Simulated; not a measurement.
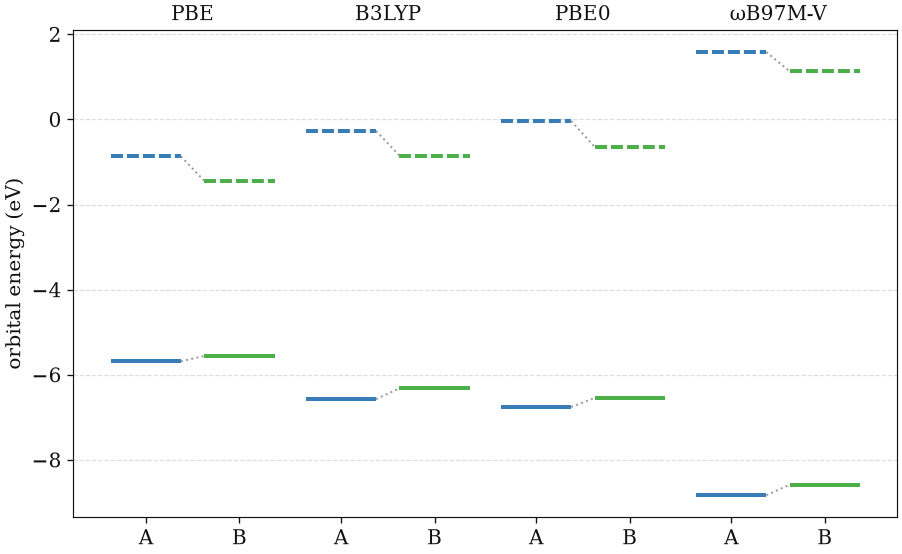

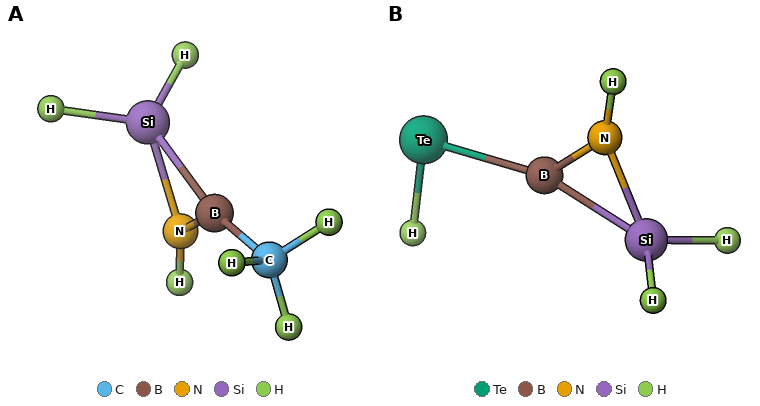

One change: A, CH₆BNSi (SMILES CB1N[SiH2]1), becomes B, BSiNH₄Te (SMILES [TeH]B1N[SiH2]1). CH₃ on B is replaced by TeH. HOMO (solid) and LUMO (dashed) computed in def2-TZVPP at PBE0-D4/def2-TZVP geometries, both minima by their frequencies, gas phase. Empty levels above zero depend strongly on the basis.

Q: What does the change do to HOMO and LUMO?

A: PBE: the HOMO rises by 0.13 eV, the LUMO falls by 0.57 eV, and the separation goes from 4.81 to 4.11 eV. B3LYP: the HOMO rises by 0.26 eV, the LUMO falls by 0.58 eV, and the separation goes from 6.30 to 5.47 eV. PBE0: the HOMO rises by 0.21 eV, the LUMO falls by 0.61 eV, and the separation goes from 6.72 to 5.90 eV. ωB97M-V: the HOMO rises by 0.25 eV, the LUMO falls by 0.45 eV, and the separation goes from 10.42 to 9.71 eV.

Q: Do the functionals agree on the effect?

A: They agree on the direction for both levels; the HOMO shift lies between 0.13 and 0.26 eV and the LUMO shift between −0.61 and −0.45 eV, while the separations themselves differ by up to 5.6 eV between functionals.

Known limits of this run: core potentials past krypton; spin-orbit coupling is left out, and with Te it can shift these values.
